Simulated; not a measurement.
# Where Y sits on Cu(111)

Y atoms on one face of a Cu(111) slab of four planes, one for every nine atoms of the outermost plane. The atoms were relaxed with PBE. Deeper planes are drawn paler.

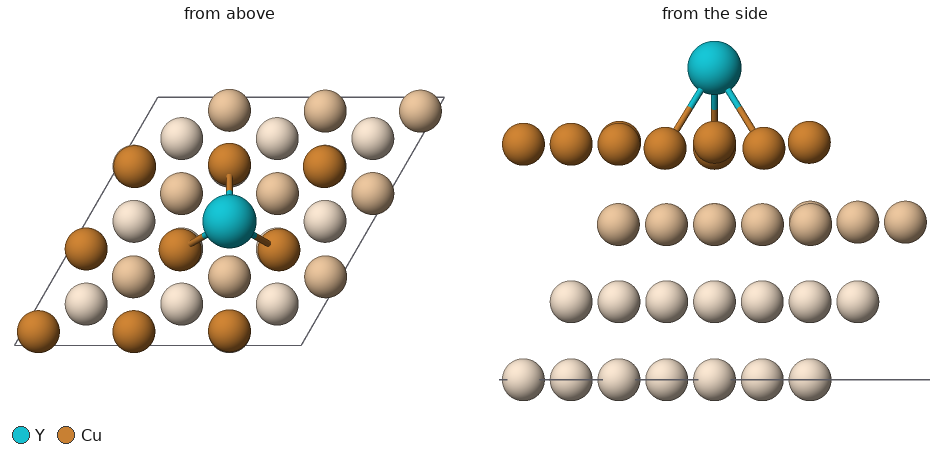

Each Y sits in a hollow between three atoms, 2.06 Å above the outermost plane of Cu, with Y–Cu distances of 2.63 Å. No atom of the second plane lies below it, which makes it the fcc hollow. Whether another site would be lower in energy isn't told by this run.

Run time: 27 min on 4 threads of Arm Neoverse V1, shared host (relaxation of atoms, PBE, YCu36, 37 atoms, k-mesh 4×4×1, cutoff 420 eV).
